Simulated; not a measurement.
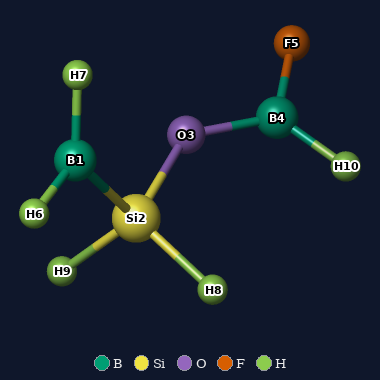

The system is B₂FH₅OSi, SMILES B[SiH2]OBF; the picture shows the reference structure. 
- The first coordinate is: angle B1–Si2–O3; the second: dihedral B1–Si2–O3–B4.
- Nothing is relaxed (all other coordinates rigid).
- The scan uses an 11 × 10 grid.
- Points are written as (first, second).
- Energies are in kJ/mol, from the lowest grid point.
- Energies and slopes of some neighbouring points disagree (a jump in structure or state, or too coarse a mesh).
- Level of theory: RKS r2SCAN-D4/def2-SVP.

Its coordinates:

```json
{"atom": "B", "x (Å)": "-0.0693", "y (Å)": "1.1861", "z (Å)": "1.7484"}
{"atom": "Si", "x (Å)": "-0.7172", "y (Å)": "0.3854", "z (Å)": "0.0327"}
{"atom": "O", "x (Å)": "0.5391", "y (Å)": "-0.1121", "z (Å)": "-0.9813"}
{"atom": "B", "x (Å)": "0.9204", "y (Å)": "-1.3029", "z (Å)": "-1.4756"}
{"atom": "F", "x (Å)": "1.9914", "y (Å)": "-1.3455", "z (Å)": "-2.2601"}
{"atom": "H", "x (Å)": "-0.8887", "y (Å)": "1.6213", "z (Å)": "2.5229"}
{"atom": "H", "x (Å)": "1.0940", "y (Å)": "1.2554", "z (Å)": "2.0595"}
{"atom": "H", "x (Å)": "-1.6029", "y (Å)": "-0.7894", "z (Å)": "0.3291"}
{"atom": "H", "x (Å)": "-1.5200", "y (Å)": "1.3867", "z (Å)": "-0.7341"}
{"atom": "H", "x (Å)": "0.3362", "y (Å)": "-2.3361", "z (Å)": "-1.2386"}
```

Range: angle B1–Si2–O3 from 68 to 158°; dihedral B1–Si2–O3–B4 from −180 to 144°.

Question: Predict the map.

Answer: The lowest grid point is at (113°, 108°). Some other grid points that lie below all their computed neighbours, which need not make them true minima: (113°, −108°) (0.8 kJ/mol higher); (113°, −36°) (1.5 kJ/mol higher). The highest grid point, (68°, 0°), lies 1550 kJ/mol above the lowest.

```csv
"dihedral B1–Si2–O3–B4 ↓, angle B1–Si2–O3 →",68,77,86,95,104,113,122,131,140,149,158
144,201,113,57,23,6,1,6,22,47,81,124
108,209,118,60,25,6,0,5,20,44,78,121
72,234,130,66,28,8,1,5,19,43,76,118
36,369,195,91,37,10,1,4,18,41,74,116
0,1550,496,177,62,17,3,4,18,41,73,115
−36,341,185,89,37,11,2,5,19,42,74,116
−72,232,130,67,29,9,2,6,20,44,77,119
−108,209,118,61,26,7,1,6,21,45,79,122
−144,201,113,57,24,6,1,7,22,47,82,125
−180,202,113,57,24,6,2,8,24,49,83,127
```

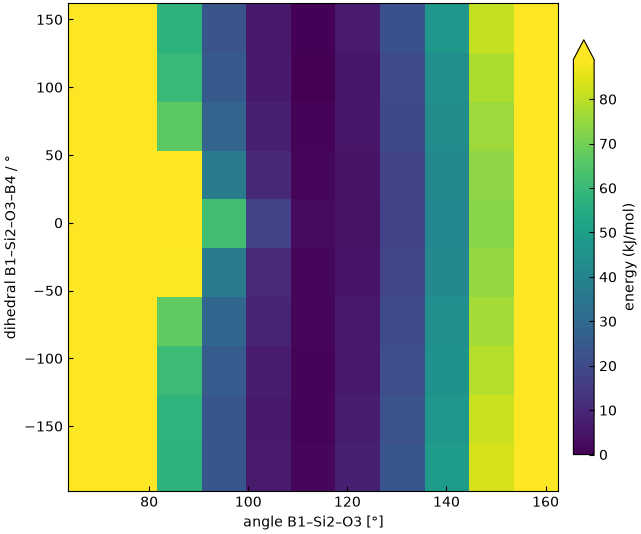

The picture shows one coloured cell a grid point, one colour for all values above the top of the scale.

The whole map (110 points run) took 12 min on 1 thread of Arm Neoverse V1, with other jobs on the host.
